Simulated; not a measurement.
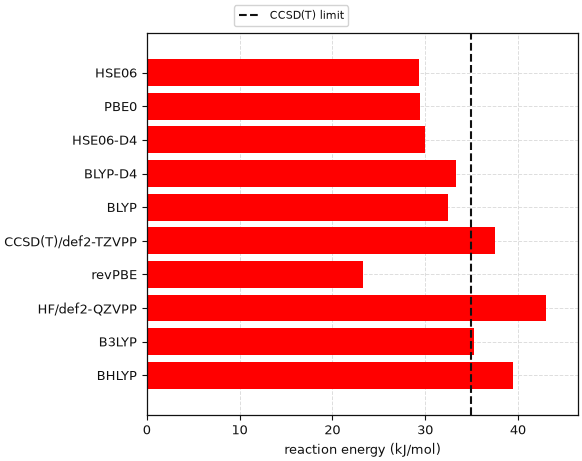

Electronic reaction energy of CH₆BFO₂Si (FCOBO[SiH3]) + HCl (Cl) → BSiH₄OCl ([SiH3]OBCl) + CH₃FO (OCF) (SMILES in brackets) at several levels (functionals in def2-TZVPP unless a basis is named), isolated molecules at PBE0-D4 triple-zeta geometries, minima by their frequencies, no zero-point or thermal terms. The line is frozen-core CCSD(T) at the basis limit (MP2 extrapolated from triple and quadruple zeta, plus CCSD(T) less MP2 in a smaller set). No dispersion term is added to HSE06, PBE0, BLYP, revPBE, B3LYP and BHLYP. The distance of CCSD(T)/def2-TZVPP to the limit includes basis error.

What range do the values span, the line included?

From 23.3 kJ/mol (revPBE) to 43.1 kJ/mol (HF/def2-QZVPP).

Which level comes closest to the line (CCSD(T) limit), and which misses most?

Closest B3LYP (35.3 kJ/mol), against 34.9 kJ/mol; farthest revPBE (23.3 kJ/mol).

Caveats: one conformer of each flexible molecule.
